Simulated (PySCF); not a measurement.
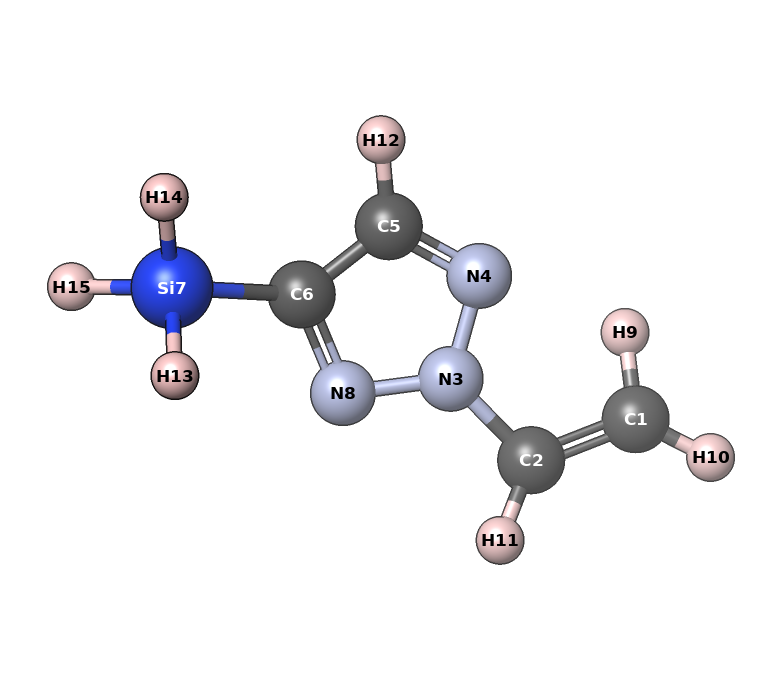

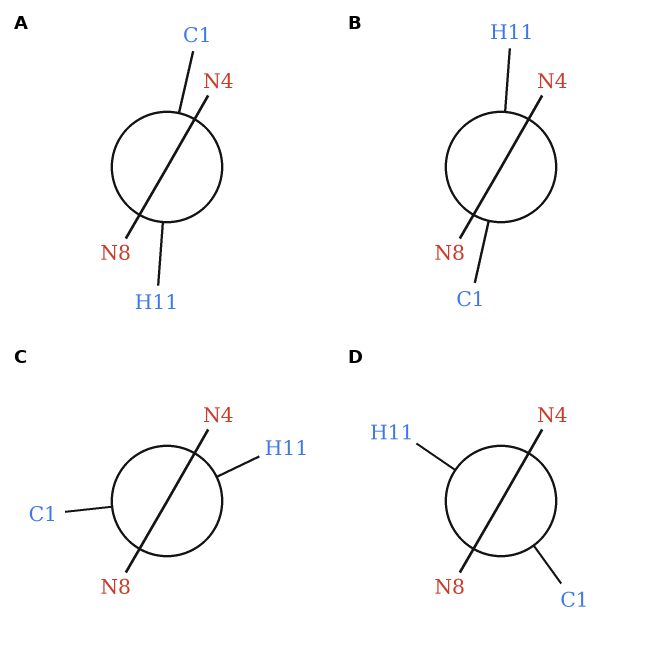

Atoms fade into the background with distance from the viewer. Bonds that would overlap in a projection are set slightly apart. Geometry: a frame of a GFN2-xTB molecular-dynamics simulation, not a minimum.

Which Newman projection shows the view along N3–C2, with N3 in front?

Answer. A. The torsion angle N4–N3–C2–C1 is −6°, synperiplanar (eclipsed).

Run time: the PBE0/pcSseg-1 NMR shielding run behind this (15 atoms in its input) needed 65 s of wall time on one thread (processor not recorded).
